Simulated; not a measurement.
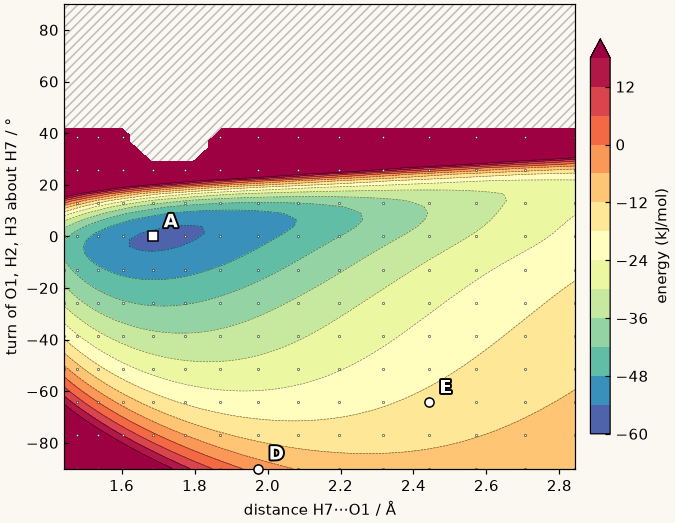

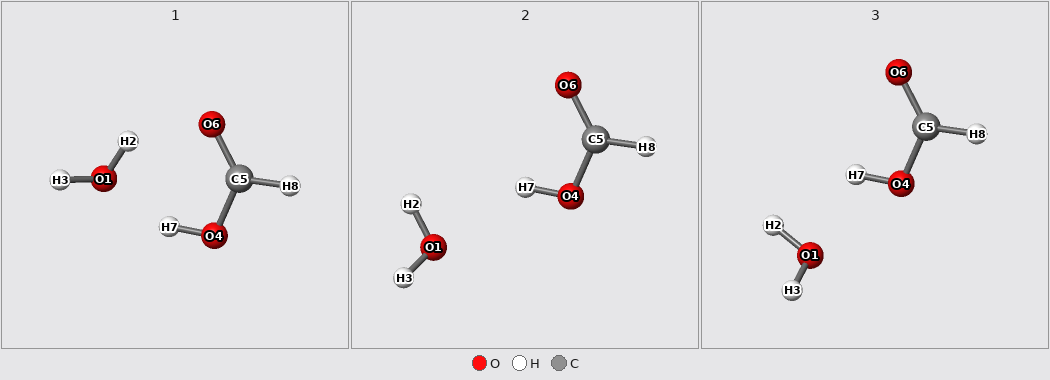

The pair H₂O···CH₂O₂. 
- The turn is about an axis along (−0.61, −0.54, 0.58) in the frame of the relaxed pair, normal to the line between the partners.
- Coordinates scanned: (1) distance H7···O1; (2) turn of O1, H2, H3 about H7.
- The scan uses a 15 × 15 grid. At 62 points there is no value (left out of the scan, as a rule where atoms come close).
- Points are written as (first, second).
- Energies: kJ/mol, counted from the two partners far apart, frozen as in the relaxed pair, each in its own basis (no counterpoise correction).
- These are results of RKS PBE0-D4/def2-SVPD, not measurements.

The picture shows filled contours, dots at the grid points, one colour for all values above the top of the scale, hatched blanks where no value was computed, lettered points. Between grid points the surface is interpolated. The numbered pictures are the structures at these points, in random order.

Question: Which structure belongs to which point?

Answer: A is structure 1: (1.686 Å, 0.0°), −55 kJ/mol; D is structure 3: (1.974 Å, −90.0°), −2.4 kJ/mol; E is structure 2: (2.442 Å, −64.3°), −17 kJ/mol.

The run behind this (8 atoms in its input) took 11 min (wall time) on one thread of Arm Neoverse V2. The command was `dft run input.yaml --threads 1 --pin off --max-ram 2560MiB --backend cpu --events-out ev --progress --plain --runs-dir out`. The host was shared with other jobs. The program was a development build.
